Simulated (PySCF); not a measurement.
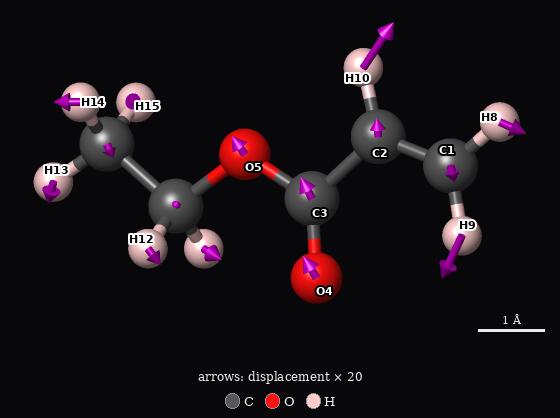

This is a relaxation of C5H8O2. The starting structure is drawn; purple arrows show the displacements, 20 times their true length. The two geometries are superimposed by the best rigid fit.

The picture is a ball-and-stick view, seen at a tilt.

The start comes from GFN2-xTB.

All numbers below come from PySCF 2.14.0, density-fitted response routines, PBE0-D3(BJ)/def2-SVP geometry optimisation, gas phase. 

Describe the change and its energy.

Answer. An H atom moves most after the best rigid fit: 0.046 Å. Largest moves by element: H 0.046 Å, O 0.020 Å, C 0.019 Å. Among the contacts that change: C–H 1.078 → 1.094 Å, C–C 1.517 → 1.506 Å, C–C 1.325 → 1.334 Å, C–H 1.096 → 1.102 Å. Over 2 geometry steps the energy falls by 3.06 kJ/mol.

Time and hardware: the PBE0-D3(BJ)/def2-SVP geometry optimisation behind this (15 atoms in its input) took 62 s of wall time on one thread (processor not recorded).
